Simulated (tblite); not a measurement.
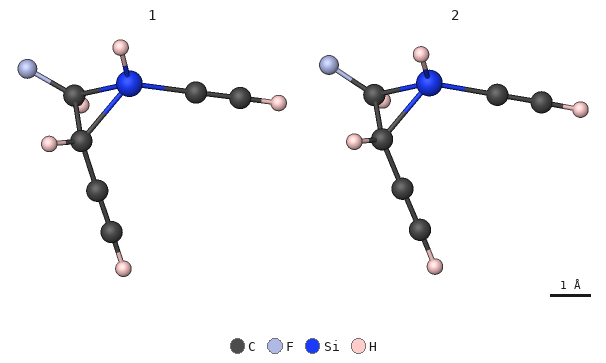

Two geometries of C6H5FSi, drawn at one scale. One is the start of a relaxation, the other its converged end. A ball-and-stick model, seen at a tilt.

These are results of tblite, GFN2-xTB geometry optimisation, gas phase, not measurements. 

Question: Which one is relaxed?

Answer: Structure 1 is the relaxed one. The atom that moves furthest after the best rigid fit is an H atom (0.24 Å). By element the largest moves are H 0.24 Å, C 0.15 Å, Si 0.15 Å, F 0.11 Å. Among the contacts that change: C–Si 1.823 → 1.897 Å, C–C 1.493 → 1.539 Å, H–Si 1.490 → 1.449 Å, C–Si 1.872 → 1.912 Å. Bond angles that change, for instance: C–Si–H 111.1° → 118.5°, Si–C–H 118.3° → 123.3°, C–C–Si 117.7° → 122.6°. The energy falls by 0.262 eV in 71 geometry steps.

The GFN2-xTB geometry optimisation behind this (13 atoms in its input) took 0.34 s of wall time on one thread of Intel Xeon 6975P-C, with a peak memory of 0.18 GiB. The host was shared, so the time is rough.
